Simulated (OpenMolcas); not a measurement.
## AlH$_{3}$ (charge +1): single-point calculation

- system: AlH$_{3}$, charge +1, multiplicity 2
- method: HF/pcseg-0, UHF (OpenMolcas 26.06)

The geometry is that of the parent species in another charge or spin state. The geometry comes from this level: PBE0-D4/def2-TZVP.

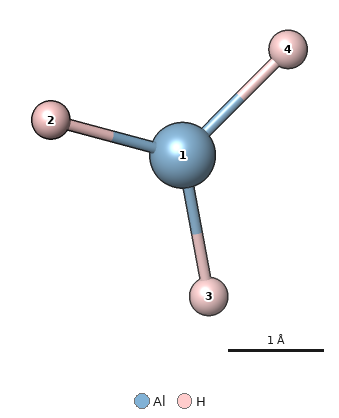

Fig. 1: The structure as given in the input (ball-and-stick view, seen at a tilt; atoms are numbered from 1 in the order of the input). Sticks mark near contacts. Bond lengths as drawn: Al–H 1.59 Å.

### Input file
```
>>> EXPORT MOLCAS_PRINT=2

&gateway
  baslib = $CurrDir
  coord
  4
  angstrom
  Al       0.013700      -0.014800      -0.005100
  H        0.633200       0.670900       1.283600
  H       -1.340800      -0.832000       0.105100
  H        0.749400       0.115700      -1.403900
  basis = pcseg-0
  group = NoSym

&seward

&scf
  uhf
  charge = 1
  spin = 2
  scramble = 0.25
  prorbitals = 1 1
```

Launch command:
```bash
export MOLCAS_MEM=1860
pymolcas step1.input > step1.log
```

### The program's output
```
--- Start Module: gateway ---

                                              &GATEWAY

                       available to each process: 1.9 GB of memory, 1 thread

 Basis Set     1 Label: AL.PCSEG-0
 Basis set is read from library:.
 basistype.tbl is not found

 Basis Set     2 Label: H.PCSEG-0
 Basis set is read from library:.
 basistype.tbl is not found

++    Symmetry information:
      ---------------------

                    Character Table for C1

                             E
                    a        1  x, y, xy, Rz, z, xz, Ry, yz, Rx, I
--

++    Basis set information:
      ----------------------

      Basis set label: AL.PCSEG-0.........

      Electronic valence basis set:
      ------------------
      Associated Effective Charge  13.000000 au
      Associated Actual Charge     13.000000 au
      Nuclear Model: Point charge

      Shell  nPrim  nBasis  Cartesian Spherical Contaminant
         s       9       4        X
         p       6       3        X

      Basis set label: H.PCSEG-0.........

      Electronic valence basis set:
      ------------------
      Associated Effective Charge   1.000000 au
      Associated Actual Charge      1.000000 au
      Nuclear Model: Point charge

      Shell  nPrim  nBasis  Cartesian Spherical Contaminant
         s       3       2        X
--

++    Molecular structure info:
      -------------------------

                    ************************************************
                    **** Cartesian Coordinates / bohr, angstrom ****
                    ************************************************

     Center  Label                x              y              z                     x              y              z
        1      AL1              0.025889      -0.027968      -0.009638              0.013700      -0.014800      -0.005100
        2      H2               1.196575       1.267817       2.425652              0.633200       0.670900       1.283600
        3      H3              -2.533745      -1.572252       0.198610             -1.340800      -0.832000       0.105100
        4      H4               1.416161       0.218641      -2.652987              0.749400       0.115700      -1.403900

                    ***************************************
                    *    InterNuclear Distances / bohr    *
                    ***************************************

               1 AL1           2 H2            3 H3            4 H4
    1 AL1      0.000000
    2 H2       2.996698        0.000000
    3 H3       2.996649        5.190471        0.000000
    4 H4       2.996826        5.190526        5.190439        0.000000

                    *******************************************
                    *    InterNuclear Distances / angstrom    *
                    *******************************************

               1 AL1           2 H2            3 H3            4 H4
    1 AL1      0.000000
    2 H2       1.585784        0.000000
    3 H3       1.585759        2.746679        0.000000
    4 H4       1.585852        2.746708        2.746662        0.000000

                    **************************************
                    *    Valence Bond Angles / degree    *
                    **************************************
                          Atom centers                 Phi
                      2 H2       1 AL1      3 H3       120.00
                      2 H2       1 AL1      4 H4       120.00
                      3 H3       1 AL1      4 H4       120.00
--

            Nuclear Potential Energy             13.59219081 au

--- Stop Module: gateway /rc=_RC_ALL_IS_WELL_ ---

--- Start Module: seward ---

                                              &SEWARD

                       available to each process: 1.9 GB of memory, 1 thread

               SEWARD will generate:
                  Multipole Moment integrals up to order  2
                  Kinetic Energy integrals
                  Nuclear Attraction integrals (point charge)
                  One-Electron Hamiltonian integrals
                  Velocity integrals
                  Orbital angular momentum around (  0.0259  -0.0280  -0.0096 )
                  Velocity quadrupole around (  0.0259  -0.0280  -0.0096 )
                  Two-Electron Repulsion integrals

                   Integrals are discarded if absolute value <: 1.00E-14
                   Integral cutoff threshold is set to       <: 1.00E-16

            Nuclear Potential Energy             13.59219081 au

      Basis set specifications :
      Symmetry species         a
      Basis functions           19

--- Stop Module: seward /rc=_RC_ALL_IS_WELL_ ---

--- Start Module: scf ---

                                                &SCF

                       available to each process: 1.9 GB of memory, 1 thread

++    Input section:
      --------------

      Header of the integral files:

      Cartesian coordinates in angstrom:
      -----------------------------------------------------
      No.  Label        X            Y            Z
      -----------------------------------------------------
       1   AL1        0.01370000  -0.01480000  -0.00510000
       2   H2         0.63320000   0.67090000   1.28360000
       3   H3        -1.34080000  -0.83200000   0.10510000
       4   H4         0.74940000   0.11570000  -1.40390000
      -----------------------------------------------------
      Nuclear repulsion energy =   13.59219081
--

++    Orbital specifications:
      -----------------------

      Symmetry species               1
                                     a
      Frozen orbitals                0
      Start temperature = 0.500
      End temperature   = 0.010
      Temperature Factor= 0.460
      Deleted orbitals               0
      Total number of orbitals      19
      Number of basis functions     19
--

      Molecular charge                           1.000

++    Optimization specifications:
      ----------------------------

      SCF Algorithm: Conventional USCF
      D(i)-D(i-1) density differences are used
      Number of density matrices in core                 5
      Maximum number of NDDO SCF iterations            400
      Maximum number of HF SCF iterations              400
      Threshold for SCF energy change             1.00E-09
      Threshold for density matrix                1.00E-04
      Threshold for Fock matrix                   1.50E-04
      Threshold for linear dependence             1.00E-09
      Threshold at which DIIS is turned on        1.50E-01
      Maximum depth in the DIIS procedure                5
      Maximum depth in the BFGS Hessian update          30
      Threshold at which QNR/C2DIIS is turned on  7.50E-02
      Threshold for Norm(delta) (QNR/C2DIIS)      1.00E-03
      All orbitals punched on: UHFORB
--

      Input vectors read from INPORB
      Orbital file label: *Guess orbitals
      Start orbitals are scrambled in order to introduce symmetry breaking

++ Convergence information
                               UHF SCF        iterations: Energy and convergence statistics

Iter     Tot. SCF        One-elec.       Two-elec.     Energy      Max Dij or  Max Fij      DNorm      TNorm      AccCon     Time
         Energy          Energy          Energy        Change      Delta Norm                                                in Sec.
   1  -241.176698860  -356.959747145   102.190857474   0.00E+00    2.23E-01*   1.24E+01*    5.81E+00   5.08E+01   None         0.
   2  -240.931643704  -357.207364189   102.683529673   2.45E-01*   1.13E-01*   3.69E-01*    1.01E+01   5.09E+01   EDIIS        0.
   3  -242.484969725  -359.714806482   103.637645946  -1.55E+00*   4.88E-02*   5.05E-02*    2.60E+00   5.11E+01   EDIIS        0.
   4  -242.812061416  -359.953944430   103.549692202  -3.27E-01*   4.44E-02*   1.80E-02*    1.08E+00   5.11E+01   EDIIS        0.
   5  -242.827347529  -360.031454795   103.611916454  -1.53E-02*   2.74E-02*   1.10E-02*    1.69E-01   5.11E+01   EDIIS        0.
   6  -242.850073342  -360.026574815   103.584310662  -2.27E-02*   4.14E-02*   2.75E-02*    3.22E-01   5.11E+01   EDIIS        0.
   7  -242.892211797  -360.071119488   103.586716880  -4.21E-02*   4.17E-02*   2.08E-02*    2.92E-01   5.11E+01   EDIIS        0.
   8  -242.895701059  -360.096195947   103.608304076  -3.49E-03*   3.72E-02*   8.87E-03*    1.88E-01   5.11E+01   EDIIS        0.

       Fermi aufbau procedure completed!
      nOcc(alpha)=    8
      nOcc(beta) =    7

   9  -242.896846637  -360.089577907   103.600540459  -1.15E-03*   1.48E-02*   1.64E-02*    9.59E-02   5.11E+01   c2DIIS       0.
  10  -242.897757231  -360.082377196   103.592429153  -9.11E-04*   1.53E-02*   1.98E-03*    3.90E-02   5.11E+01   QNRc2DIIS    0.
  11  -242.897815510  -360.082785623   103.592779301  -5.83E-05*   4.23E-02*   1.35E-03*    2.32E-02   5.11E+01   QNRc2DIIS    0.
  12  -242.897888094  -360.084280211   103.594201305  -7.26E-05*   9.67E-03*   7.02E-04*    6.02E-02   5.11E+01   QNRc2DIIS    0.
  13  -242.897896543  -360.084177597   103.594090242  -8.45E-06*   2.81E-02*   6.64E-04*    1.10E-02   5.11E+01   QNRc2DIIS    0.
  14  -242.897915051  -360.083779038   103.593673175  -1.85E-05*   2.25E-02*   6.60E-04*    2.89E-02   5.11E+01   QNRc2DIIS    0.
  15  -242.897927132  -360.083935124   103.593817180  -1.21E-05*   6.19E-02*   8.45E-04*    2.09E-02   5.11E+01   QNRc2DIIS    0.
  16  -242.897936112  -360.084274601   103.594147677  -8.98E-06*   1.57E-02*   1.87E-03*    5.79E-02   5.11E+01   QNRc2DIIS    0.
  17  -242.897961652  -360.084762984   103.594610521  -2.55E-05*   4.06E-01*   1.59E-03*    1.51E-02   5.11E+01   QNRc2DIIS    0.
  18  -242.897684741  -360.076402928   103.586527375   2.77E-04*   1.23E-02*   6.67E-04*    3.57E-01   5.11E+01   QNRc2DIIS    0.
  19  -242.897694111  -360.078561338   103.588676415  -9.37E-06*   6.63E-02*   4.28E-04*    1.23E-02   5.11E+01   QNRc2DIIS    0.
  20  -242.897662820  -360.077336500   103.587482868   3.13E-05*   4.08E-02*   3.45E-04*    6.01E-02   5.11E+01   QNRc2DIIS    0.
  21  -242.897561440  -360.085502330   103.595750078   1.01E-04*   3.75E-01*   3.84E-03*    6.42E-02   5.11E+01   QNRc2DIIS    0.
  22  -242.897559698  -360.069380041   103.579629531   1.74E-06*   1.52E-01*   2.15E-03*    3.38E-01   5.11E+01   QNRc2DIIS    0.
  23  -242.897612261  -360.075303783   103.585500710  -5.26E-05*   5.79E-02*   8.37E-04*    1.34E-01   5.11E+01   QNRc2DIIS    0.
  24  -242.897624099  -360.076999408   103.587184496  -1.18E-05*   1.09E-02*   3.23E-04*    5.08E-02   5.11E+01   QNRc2DIIS    0.
  25  -242.897626552  -360.077312963   103.587495599  -2.45E-06*   1.30E-02*   1.85E-04*    9.51E-03   5.11E+01   QNRc2DIIS    0.
  26  -242.897624566  -360.077103081   103.587287703   1.99E-06*   2.08E-02*   2.15E-04*    1.15E-02   5.11E+01   QNRc2DIIS    0.
  27  -242.897623747  -360.077548722   103.587734163   8.19E-07*   1.02E-02*   1.12E-04     1.94E-02   5.11E+01   QNRc2DIIS    0.
  28  -242.897622960  -360.077299989   103.587486217   7.87E-07*   1.58E-02*   1.59E-04*    9.05E-03   5.11E+01   QNRc2DIIS    0.
  29  -242.897623427  -360.077729242   103.587915003  -4.67E-07*   6.06E-03*   2.57E-05     1.53E-02   5.11E+01   QNRc2DIIS    0.
  30  -242.897623311  -360.077945868   103.588131746   1.16E-07*   6.48E-03*   7.88E-05     5.89E-03   5.11E+01   QNRc2DIIS    0.
  31  -242.897623435  -360.077777857   103.587963610  -1.24E-07*   1.44E-03*   1.77E-05     6.28E-03   5.11E+01   QNRc2DIIS    0.
  32  -242.897623436  -360.077699179   103.587884931  -1.19E-09*   9.15E-04    1.26E-05     1.52E-03   5.11E+01   QNRc2DIIS    0.
  33  -242.897623441  -360.077733254   103.587919002  -4.35E-09*   1.42E-04    8.15E-07     9.11E-04   5.11E+01   QNRc2DIIS    0.
  34  -242.897623441  -360.077733699   103.587919447   2.35E-11*   4.44E-05    4.90E-07     1.31E-04   5.11E+01   QNRc2DIIS    0.
  35  -242.897623441  -360.077733414   103.587919161   1.14E-13*   4.19E-06    1.73E-07     4.17E-05   5.11E+01   QNRc2DIIS    0.
  36  -242.897623441  -360.077733319   103.587919067  -3.41E-13    6.31E-07    3.35E-08     4.64E-06   5.11E+01   QNRc2DIIS    0.

       Convergence after  36 Iterations
--

 *****************************************************************************************************************************
 *                                             SCF/KS-DFT Program, Final results                                             *
 *                                                       Final Results                                                       *
 *****************************************************************************************************************************

::    Total SCF energy                               -242.8976234406
      One-electron energy                            -360.0777333193
      Two-electron energy                             103.5879190669
      Nuclear repulsion energy                         13.5921908117
      Kinetic energy (interpolated)                   243.5907932341
      Virial theorem                                    0.9971543678
      Total spin, S(S+1)                                0.7788402303
      Total spin, S                                     0.5143176180
      Max non-diagonal density matrix element           0.0000002701
      Max non-diagonal Fock matrix element              0.0000000698

      All orbitals with orbital energies smaller than  E(LUMO)+0.5 are printed

++    Molecular orbitals:
      -------------------

      Title: UHF orbitals (alpha)

      Molecular orbitals for symmetry species 1: a

          Orbital            1         2         3         4         5         6         7         8         9        10
          Energy          -58.7455   -5.1438   -3.5468   -3.5387   -3.5384   -0.9587   -0.7798   -0.6978   -0.2021   -0.1052
          Occ. No.          1.0000    1.0000    1.0000    1.0000    1.0000    1.0000    1.0000    1.0000    0.0000    0.0000

          Orbital           11        12        13
          Energy           -0.0570   -0.0423    0.0032
          Occ. No.          0.0000    0.0000    0.0000

--

      All orbitals with orbital energies smaller than  E(LUMO)+0.5 are printed

++    Molecular orbitals:
      -------------------

      Title: UHF orbitals (beta)

      Molecular orbitals for symmetry species 1: a

          Orbital            1         2         3         4         5         6         7         8         9        10
          Energy          -58.7457   -5.1453   -3.5417   -3.5389   -3.5361   -0.7958   -0.6487   -0.3695   -0.2059   -0.0418
          Occ. No.          1.0000    1.0000    1.0000    1.0000    1.0000    1.0000    1.0000    0.0000    0.0000    0.0000

          Orbital           11        12        13
          Energy           -0.0393   -0.0236    0.0080
          Occ. No.          0.0000    0.0000    0.0000

--

++    Molecular charges:
      ------------------

      Mulliken charges per centre and basis function type
      ---------------------------------------------------

                            AL1                     H2                      H3                      H4
                     alpha        beta       alpha        beta       alpha        beta       alpha        beta
      1s           2.4051      2.6006      0.8650      0.0333      0.6532      0.4729      0.6526      0.4739
      2px          1.1875      1.2445      0.0000      0.0000      0.0000      0.0000      0.0000      0.0000
      2pz          1.1768      1.1252      0.0000      0.0000      0.0000      0.0000      0.0000      0.0000
      2py          1.0597      1.0495      0.0000      0.0000      0.0000      0.0000      0.0000      0.0000
      Total        5.8291      6.0198      0.8650      0.0333      0.6532      0.4729      0.6526      0.4739
      Total             11.8489                  0.8984                  1.1262                  1.1265

      Charge            1.1511                  0.1016                 -0.1262                 -0.1265

      Total electronic charge=   15.000000

      Total            charge=    1.000000
--

++    Molecular orbitals:
      -------------------

      Title: Natural orbitals

      Molecular orbitals for symmetry species 1: a

          Orbital            1         2         3         4         5         6         7         8         9        10
          Energy          -58.7452   -5.1446   -3.5402   -3.5387   -3.5417   -0.6719   -0.8295   -0.5961    0.0168    0.0586
          Occ. No.          2.0000    2.0000    2.0000    2.0000    2.0000    1.9961    1.9894    1.0000    0.0106    0.0039

          Orbital           11        12        13        14        15        16        17        18        19
          Energy            0.5283    0.0613    0.1411    0.4255    0.2334    0.0279    0.3612    0.6797    0.6426
          Occ. No.          0.0000    0.0000    0.0000    0.0000    0.0000    0.0000    0.0000    0.0000    0.0000

--

++    Molecular properties:
      ---------------------

      Charge (e):
                      =    1.0000
      Dipole Moment (debye):
      Origin of the operator (angstrom)=    0.0137   -0.0148   -0.0051
                   X=  9.2622E-01               Y=  1.0290E+00               Z=  1.9337E+00           Total=  2.3782E+00
      Center of Charge (angstrom)
                     X=    0.20655815               Y=    0.19939113               Z=    0.39748007
      Quadrupole Moment (debye*angstrom):
      Origin of the operator (angstrom)=    0.0137   -0.0148   -0.0051
                  XX= -1.3080E+01              XY= -1.4200E+00              XZ=  2.5010E+00              YY= -1.0458E+01
                  YZ=  1.2161E+00              ZZ= -1.1310E+01
      In traceless form (debye*angstrom)
                  XX= -2.1959E+00              XY= -2.1300E+00              XZ=  3.7515E+00              YY=  1.7371E+00
                  YZ=  1.8241E+00              ZZ=  4.5888E-01
--

--- Stop Module: scf /rc=_RC_ALL_IS_WELL_ ---
--- Module scf spent 1 second ---

.##################.
.# Happy landing! #.
.##################.

    Timing: Wall=1.91 User=1.42 System=0.49
```

### Key numbers

| quantity | value |
| --- | --- |
| outcome | converged |
| total energy | −242.897623 hartree |
| basis functions | 19 |
| ⟨S²⟩ | 0.779 |
| hardware | 1 thread of Arm Neoverse V1, 24 GiB of memory available, shared host |
| wall time | 2.1 s |
| peak memory | 0.37 GiB |

The record of the run, not the program, notes: the Hartree-Fock reference is not the lowest state of its kind.
